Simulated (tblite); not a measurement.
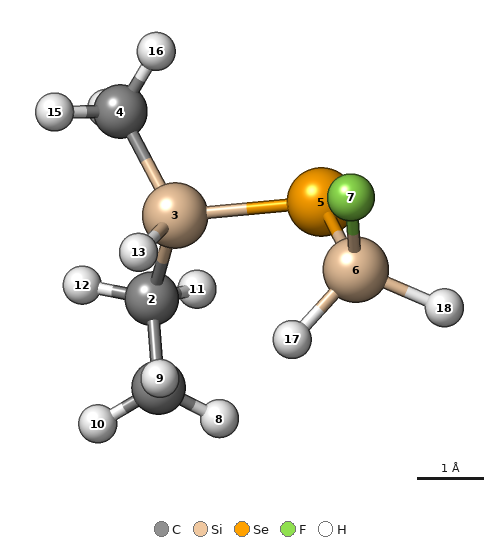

The structure as given in the input (ball-and-stick view, seen at a tilt; atoms are numbered from 1 in the order of the input). Bond lengths as drawn: C–C 1.51 Å, C–H 1.09 to 1.12 Å, C–Si 1.85 to 1.90 Å, F–Si 1.68 Å, H–Si 1.47 Å and Se–Si 2.26 to 2.29 Å.

# C₃H₁₁FSeSi₂: geometry relaxation (part 1 of 4)

System: C₃H₁₁FSeSi₂.
Method: GFN2-xTB geometry optimisation, gas phase (tblite 0.8.0).

It belongs to a series of runs on one base structure; here: H on Si replaced by CH3.

The program's output
```
step      E/eV     max force
  0    -639.08549    1.835
  1    -639.26938    1.113
  2    -639.36193    0.758
  3    -639.40104    0.668
  4    -639.45114    0.374
  5    -639.46609    0.376
  6    -639.49384    0.342
  7    -639.50750    0.298
  8    -639.52327    0.329
  9    -639.53439    0.245
 10    -639.54511    0.227
 11    -639.55365    0.308
 12    -639.56186    0.298
 13    -639.56903    0.208
 14    -639.57407    0.158
 15    -639.57801    0.192
 16    -639.58224    0.195
 17    -639.58677    0.206
 18    -639.59112    0.177
 19    -639.59431    0.117
 20    -639.59648    0.103
 21    -639.59843    0.113
 22    -639.60088    0.143
 23    -639.60420    0.145
 24    -639.60824    0.188
 25    -639.61228    0.169
 26    -639.61604    0.164
 27    -639.61991    0.177
 28    -639.62412    0.167
 29    -639.62822    0.171
 30    -639.63162    0.121
 31    -639.63468    0.152
 32    -639.63839    0.177
 33    -639.64361    0.267
 34    -639.64969    0.268
 35    -639.65534    0.182
 36    -639.66092    0.177
 37    -639.66590    0.274
 38    -639.67229    0.465
 39    -639.68161    0.291
 40    -639.69285    0.269
 41    -639.69677    0.183
 42    -639.70353    0.242
 43    -639.71243    0.201
 44    -639.71782    0.187
 45    -639.72056    0.180
 46    -639.72270    0.195
 47    -639.72597    0.132
 48    -639.73066    0.134
 49    -639.73433    0.113
 50    -639.73671    0.105
 51    -639.73929    0.107
 52    -639.74138    0.105
 53    -639.74288    0.074
 54    -639.74378    0.064
 55    -639.74437    0.056
 56    -639.74482    0.052
 57    -639.74541    0.056
 58    -639.74618    0.072
 59    -639.74691    0.064
 60    -639.74749    0.047
 61    -639.74804    0.061
 62    -639.74866    0.063
 63    -639.74927    0.057
 64    -639.74977    0.054
 65    -639.75014    0.040
 66    -639.75044    0.035
 67    -639.75069    0.034
 68    -639.75089    0.034
 69    -639.75108    0.035
 70    -639.75132    0.035
 71    -639.75165    0.047
 72    -639.75200    0.045
 73    -639.75227    0.045
 74    -639.75250    0.044
 75    -639.75275    0.035
 76    -639.75303    0.033
 77    -639.75329    0.036
 78    -639.75352    0.035
 79    -639.75377    0.038
 80    -639.75412    0.044
 81    -639.75455    0.049
 82    -639.75496    0.050
 83    -639.75537    0.053
 84    -639.75587    0.057
 85    -639.75651    0.071
 86    -639.75730    0.069
 87    -639.75819    0.065
 88    -639.75921    0.081
 89    -639.76061    0.094
 90    -639.75999    0.227
 91    -639.76330    0.106
 92    -639.76444    0.085
 93    -639.76521    0.129
 94    -639.76642    0.059
 95    -639.76694    0.059
 96    -639.76844    0.103
 97    -639.76902    0.044
 98    -639.76936    0.036
 99    -639.76981    0.035
100    -639.77023    0.047
101    -639.77078    0.053
102    -639.77125    0.046
103    -639.77159    0.036
104    -639.77173    0.027
105    -639.77183    0.021
106    -639.77192    0.017
107    -639.77200    0.017
108    -639.77207    0.022
109    -639.77213    0.026
110    -639.77221    0.025
111    -639.77231    0.017
112    -639.77238    0.018
113    -639.77245    0.017
114    -639.77253    0.023
115    -639.77264    0.032
116    -639.77278    0.034
117    -639.77296    0.028
118    -639.77320    0.031
119    -639.77347    0.038
120    -639.77379    0.039
121    -639.77416    0.044
122    -639.77454    0.045
123    -639.77482    0.059
124    -639.77512    0.043
125    -639.77543    0.031
126    -639.77575    0.031
127    -639.77599    0.026
128    -639.77610    0.019
129    -639.77614    0.013
130    -639.77618    0.017
131    -639.77621    0.018
132    -639.77626    0.016
133    -639.77633    0.018
134    -639.77644    0.020
135    -639.77655    0.021
136    -639.77667    0.021
137    -639.77679    0.022
138    -639.77692    0.026
139    -639.77708    0.029
140    -639.77728    0.032
141    -639.77745    0.025
142    -639.77759    0.021
143    -639.77772    0.026
144    -639.77788    0.030
145    -639.77806    0.033
146    -639.77822    0.030
147    -639.77833    0.030
148    -639.77842    0.028
149    -639.77854    0.024
150    -639.77863    0.025
151    -639.77879    0.029
152    -639.77893    0.028
153    -639.77908    0.038
154    -639.77925    0.040
155    -639.77944    0.032
156    -639.77955    0.024
157    -639.77959    0.027
158    -639.77967    0.023
159    -639.77974    0.030
160    -639.77989    0.041
161    -639.78002    0.039
162    -639.78019    0.028
163    -639.78037    0.021
164    -639.78058    0.022
165    -639.78083    0.029
166    -639.77421    0.412
167    -639.78100    0.033
168    -639.78110    0.028
169    -639.78134    0.039
170    -639.78143    0.014
171    -639.78146    0.015
172    -639.78155    0.020
173    -639.78159    0.022
174    -639.78163    0.022
175    -639.78172    0.020
176    -639.78177    0.027
177    -639.78184    0.019
178    -639.78189    0.016
179    -639.78195    0.012
180    -639.78198    0.013
181    -639.78204    0.013
182    -639.78208    0.018
183    -639.78214    0.021
184    -639.78219    0.018
185    -639.78227    0.016
186    -639.78232    0.017
187    -639.78239    0.021
188    -639.78249    0.022
189    -639.78265    0.026
190    -639.78286    0.039
191    -639.78312    0.049
192    -639.78335    0.053
193    -639.78363    0.052
194    -639.78392    0.034
195    -639.78445    0.057
196    -639.78478    0.062
197    -639.78524    0.056
198    -639.78568    0.046
199    -639.78590    0.053
200    -639.78623    0.050
201    -639.78660    0.035
202    -639.78706    0.034
203    -639.78743    0.031
204    -639.78777    0.037
205    -639.78813    0.043
206    -639.78847    0.045
207    -639.78874    0.036
208    -639.78897    0.032
209    -639.78920    0.043
210    -639.78945    0.053
211    -639.78972    0.045
212    -639.78996    0.039
213    -639.79018    0.035
214    -639.79035    0.036
215    -639.79051    0.036
216    -639.79062    0.042
217    -639.79079    0.040
218    -639.79098    0.039
219    -639.79117    0.036
220    -639.79142    0.040
221    -639.79176    0.052
222    -639.79206    0.059
223    -639.79231    0.059
224    -639.79253    0.043
225    -639.79275    0.041
226    -639.79292    0.046
227    -639.79323    0.060
228    -639.79362    0.055
229    -639.79384    0.140
230    -639.79464    0.048
231    -639.79513    0.037
232    -639.79560    0.069
233    -639.79585    0.046
234    -639.79611    0.032
235    -639.79657    0.079
236    -639.79688    0.082
237    -639.79726    0.059
238    -639.79754    0.049
239    -639.79780    0.033
240    -639.79765    0.091
241    -639.79828    0.028
242    -639.79852    0.027
243    -639.79900    0.078
244    -639.79930    0.033
245    -639.79944    0.036
246    -639.79961    0.047
247    -639.79971    0.024
248    -639.79983    0.015
249    -639.79993    0.019
250    -639.79999    0.013
251    -639.80002    0.011
252    -639.80004    0.012
253    -639.80006    0.011
254    -639.80007    0.007
```

Trajectory as extended XYZ (Å, eV, eV/Å), 44 of the 255 frames kept, from step=0 to step=254
```
18
Properties=species:S:1:pos:R:3:forces:R:3 step=0 energy=-639.08549
C    -1.1659   -0.4932   -1.9045   -0.2330  -0.1960  -0.4500
C    -1.5965    0.1325   -0.6004   -0.4600  -0.4620   1.2210
Si   -0.3145   -0.3992    0.6906    0.0720  -0.2900  -0.3920
C    -1.1226   -0.3709    2.3548   -0.7770  -0.4720   1.5580
Se    1.5126    0.9231    0.5509    0.8530   0.2950  -0.0980
Si    3.1846   -0.3210   -0.4041    0.6460  -0.7380   0.5430
F     4.0811   -1.1047    0.7873   -0.9690   0.8500  -1.3060
H    -0.7784    0.3156   -2.5491   -0.2380  -0.8780  -0.0510
H    -0.3845   -1.2482   -1.6885   -0.3740   0.4640  -0.7170
H    -2.0415   -1.0331   -2.3148    0.7260   0.5000  -0.3700
H    -1.6639    1.2221   -0.6339   -0.3430  -0.2690  -0.1500
H    -2.5619   -0.3245   -0.2477    0.6530   0.7820  -0.4480
H     0.0952   -1.7611    0.3212    0.1510  -0.0610   0.1530
H    -2.0160    0.2784    2.3574    0.5500  -0.2100   0.1090
H    -1.5036   -1.4073    2.5491    0.3810   0.9280   0.0920
H    -0.4557   -0.0705    3.1911   -0.5450  -0.2640  -0.5960
H     2.6191   -1.3695   -1.2717    0.1100   0.1290   0.4120
H     4.1037    0.5084   -1.1994   -0.2020  -0.1090   0.4870
18
Properties=species:S:1:pos:R:3:forces:R:3 step=6 energy=-639.49384
C    -1.1885   -0.4943   -1.9184    0.0240  -0.0290  -0.2590
C    -1.5832    0.1047   -0.5666   -0.0640  -0.0740  -0.1680
Si   -0.2809   -0.4166    0.7236   -0.1760   0.0200  -0.1080
C    -1.1428   -0.3875    2.4056   -0.0050  -0.0290   0.2230
Se    1.6088    0.9476    0.5471   -0.2780   0.1160   0.1620
Si    3.1700   -0.3274   -0.4255    0.1920  -0.1560  -0.0460
F     4.0299   -1.0630    0.7169   -0.0550   0.0070  -0.0740
H    -0.8008    0.2553   -2.5981   -0.0090   0.1800  -0.0250
H    -0.3995   -1.2331   -1.7986   -0.0630  -0.0960  -0.0840
H    -2.0212   -0.9883   -2.4101   -0.0980   0.0480   0.0070
H    -1.7045    1.1849   -0.6452    0.1660  -0.0020  -0.0090
H    -2.5686   -0.2613   -0.2673    0.1510  -0.1130   0.0170
H     0.1387   -1.7815    0.3587    0.1370   0.0390   0.1290
H    -1.9961    0.2898    2.3940    0.1280  -0.0820   0.0510
H    -1.5065   -1.3914    2.6231    0.0030   0.1780   0.0730
H    -0.4780   -0.0846    3.2065   -0.0210  -0.0120   0.0570
H     2.6111   -1.3977   -1.2256   -0.0690  -0.0780   0.0250
H     4.1032    0.5212   -1.1316    0.0370   0.0810   0.0300
18
Properties=species:S:1:pos:R:3:forces:R:3 step=12 energy=-639.56186
C    -1.2004   -0.4906   -1.9859    0.0090  -0.0360  -0.0340
C    -1.5652    0.0742   -0.6111   -0.0030  -0.0290   0.1140
Si   -0.3111   -0.4273    0.7348    0.2350  -0.0210   0.0250
C    -1.1270   -0.3863    2.4495   -0.0660   0.0140   0.0490
Se    1.5776    0.9558    0.5769    0.0030  -0.1200  -0.0760
Si    3.1590   -0.3270   -0.4489   -0.1430   0.0890   0.2460
F     4.0136   -1.0684    0.6903    0.0200  -0.0410   0.0210
H    -0.8134    0.2874   -2.6364    0.0190   0.0220  -0.0140
H    -0.4366   -1.2586   -1.8998    0.0280  -0.0540  -0.0590
H    -2.0574   -0.9480   -2.4715   -0.0830   0.0810  -0.0290
H    -1.6589    1.1576   -0.6640    0.0190   0.0380  -0.0160
H    -2.5384   -0.2919   -0.2872   -0.0640  -0.0700  -0.1090
H     0.2115   -1.7673    0.4321    0.0120  -0.0440   0.0290
H    -1.9688    0.2960    2.4405   -0.0550   0.1260   0.0450
H    -1.5195   -1.3669    2.6983    0.0280  -0.0520  -0.0190
H    -0.4664   -0.0854    3.2544    0.1150   0.0270  -0.0760
H     2.5825   -1.4307   -1.1936   -0.0280   0.0550  -0.0460
H     4.1101    0.5542   -1.0901   -0.0450   0.0140  -0.0520
18
Properties=species:S:1:pos:R:3:forces:R:3 step=18 energy=-639.59112
C    -1.2025   -0.4922   -2.0205   -0.0200   0.0450   0.0540
C    -1.5479    0.0414   -0.6206    0.0330  -0.0300  -0.0330
Si   -0.3006   -0.4505    0.7487   -0.1310  -0.0950  -0.0720
C    -1.1266   -0.3712    2.4687    0.1100   0.0150  -0.1360
Se    1.5508    0.9549    0.5850    0.0640   0.0300   0.0300
Si    3.1372   -0.3205   -0.4063   -0.0440   0.0320  -0.0270
F     4.0129   -1.0894    0.6966   -0.0080  -0.0070   0.0610
H    -0.8096    0.3036   -2.6489    0.0710  -0.0510   0.0300
H    -0.4601   -1.2889   -1.9790   -0.1000   0.0360  -0.0250
H    -2.0962   -0.8846   -2.5029    0.0780   0.0070  -0.0230
H    -1.6281    1.1308   -0.6662   -0.0350  -0.0970   0.0550
H    -2.5322   -0.3314   -0.3346    0.0340   0.0210   0.0450
H     0.2552   -1.7898    0.4839   -0.0550   0.0270   0.0290
H    -1.9551    0.3331    2.4846    0.0660  -0.0310  -0.0110
H    -1.5123   -1.3537    2.7252   -0.0250   0.0540   0.0210
H    -0.4218   -0.0770    3.2395    0.0120   0.0070  -0.0060
H     2.5607   -1.3998   -1.1869   -0.0340   0.0180  -0.0030
H     4.0673    0.5621   -1.0780   -0.0180   0.0180   0.0120
18
Properties=species:S:1:pos:R:3:forces:R:3 step=24 energy=-639.60824
C    -1.2069   -0.4844   -2.0469    0.0130  -0.0360   0.0070
C    -1.5445    0.0042   -0.6324   -0.0120   0.0360  -0.0130
Si   -0.3019   -0.4853    0.7295    0.0130   0.0490   0.1060
C    -1.0939   -0.3601    2.4557   -0.0390   0.0090   0.0680
Se    1.5399    0.9552    0.6139   -0.1040   0.0310   0.0630
Si    3.1122   -0.3093   -0.3760    0.0870  -0.0580  -0.1560
F     3.9886   -1.0948    0.7181   -0.0540   0.0350  -0.0210
H    -0.7579    0.3068   -2.6436   -0.0160  -0.0100   0.0650
H    -0.5099   -1.3178   -2.0381    0.0290  -0.0590   0.0770
H    -2.1050   -0.8294   -2.5528   -0.0220   0.0990  -0.0650
H    -1.6268    1.0912   -0.6369   -0.0370   0.0500  -0.0370
H    -2.5274   -0.3644   -0.3404    0.0030  -0.0810  -0.0130
H     0.2603   -1.8220    0.5282    0.0140  -0.0990  -0.0650
H    -1.9059    0.3593    2.4943    0.0290   0.0900  -0.0960
H    -1.5129   -1.3169    2.7511    0.0430  -0.0450  -0.0160
H    -0.3689   -0.0681    3.2087    0.0460  -0.0160  -0.0230
H     2.5222   -1.3671   -1.1823    0.0150   0.0360   0.0580
H     4.0299    0.5797   -1.0617   -0.0070  -0.0300   0.0600
18
Properties=species:S:1:pos:R:3:forces:R:3 step=30 energy=-639.63162
C    -1.2064   -0.4860   -2.0540    0.0410   0.0160  -0.0370
C    -1.5509   -0.0275   -0.6337   -0.0450  -0.0480   0.0070
Si   -0.2990   -0.5280    0.7195    0.0900   0.0410  -0.0610
C    -1.0569   -0.3447    2.4452    0.0070  -0.0130   0.0040
Se    1.5094    0.9482    0.6629    0.0110  -0.0250  -0.0790
Si    3.0854   -0.2903   -0.3718   -0.0450   0.0380   0.0630
F     3.9312   -1.0814    0.7405    0.0070  -0.0070  -0.0480
H    -0.6767    0.2965   -2.5895    0.1120   0.0080   0.0240
H    -0.5740   -1.3714   -2.0439   -0.0580  -0.0250  -0.0070
H    -2.1007   -0.7221   -2.6310    0.0160   0.0480   0.1100
H    -1.6634    1.0589   -0.6170   -0.0440  -0.0470  -0.0320
H    -2.5159   -0.4406   -0.3424   -0.0500  -0.0340  -0.0220
H     0.2386   -1.8832    0.5312    0.0080   0.0320  -0.0740
H    -1.8236    0.4251    2.4471    0.0100  -0.0420   0.0910
H    -1.4992   -1.2824    2.7680   -0.0500   0.0840   0.0390
H    -0.2895   -0.0646    3.1605   -0.0680   0.0000   0.0450
H     2.4722   -1.3327   -1.1715    0.0200  -0.0300  -0.0260
H     4.0107    0.6029   -1.0315    0.0400   0.0040   0.0050
18
Properties=species:S:1:pos:R:3:forces:R:3 step=35 energy=-639.65534
C    -1.1863   -0.4810   -2.0590   -0.0360  -0.0140   0.0460
C    -1.5649   -0.0827   -0.6351   -0.0030   0.0430   0.0210
Si   -0.2867   -0.5599    0.7025   -0.1420   0.0310   0.1090
C    -1.0182   -0.3270    2.4385   -0.0290   0.0260   0.0860
Se    1.4786    0.9545    0.6698   -0.0270   0.0880  -0.0730
Si    3.0489   -0.2629   -0.3656    0.1000  -0.0710  -0.0850
F     3.8828   -1.0776    0.7359    0.0530  -0.0560   0.0460
H    -0.5465    0.2733   -2.5133    0.0790  -0.1150   0.0540
H    -0.6721   -1.4392   -2.0658   -0.0250   0.0020  -0.1210
H    -2.0876   -0.5635   -2.6613    0.0420  -0.0190  -0.1210
H    -1.7299    0.9946   -0.6239   -0.0460   0.0430   0.1260
H    -2.5178   -0.5448   -0.3741    0.0290  -0.0390   0.0220
H     0.2346   -1.9217    0.4886    0.0140   0.1120  -0.0100
H    -1.7401    0.4826    2.4506   -0.0620   0.0400  -0.0360
H    -1.5116   -1.2162    2.8093   -0.0630  -0.0950  -0.0440
H    -0.2417   -0.0648    3.1479    0.0940  -0.0130   0.0340
H     2.4406   -1.3106   -1.1681    0.0460   0.0460  -0.0390
H     4.0091    0.6236   -0.9883   -0.0240  -0.0100  -0.0160
18
Properties=species:S:1:pos:R:3:forces:R:3 step=41 energy=-639.69677
C    -1.1701   -0.4804   -2.0476   -0.0330  -0.0420  -0.0320
C    -1.5921   -0.1173   -0.6249   -0.0150  -0.0200  -0.0680
Si   -0.3125   -0.5552    0.7188    0.0620   0.1470   0.0010
C    -1.0095   -0.3100    2.4694   -0.0150   0.0090  -0.0800
Se    1.4551    0.9816    0.6079   -0.0740  -0.0300  -0.0390
Si    3.0508   -0.2582   -0.3713    0.0860  -0.0720  -0.1320
F     3.8676   -1.0949    0.7311   -0.0220   0.0050   0.0100
H    -0.4006    0.1991   -2.4124   -0.0750  -0.0140   0.0380
H    -0.7734   -1.4936   -2.1085   -0.0520   0.0270   0.0840
H    -2.0382   -0.4278   -2.7064    0.1540   0.0880  -0.0460
H    -1.8213    0.9495   -0.5901   -0.0050  -0.0280   0.0180
H    -2.5166   -0.6447   -0.3930   -0.0560  -0.0190   0.0290
H     0.2358   -1.8836    0.4254    0.0550  -0.0340   0.0960
H    -1.6994    0.5305    2.4631    0.0180   0.0050   0.0810
H    -1.5496   -1.1809    2.8263    0.0430   0.0050   0.0000
H    -0.2069   -0.0800    3.1664   -0.0930  -0.0580  -0.0060
H     2.4468   -1.2955   -1.1993    0.0940   0.1050   0.0260
H     4.0253    0.6382   -0.9663   -0.0710  -0.0740   0.0200
```

The GFN2-xTB geometry optimisation behind this (18 atoms in its input) took 4 s on one thread of Arm Neoverse N1, with a peak memory of 0.18 GiB. The host was shared with other jobs.
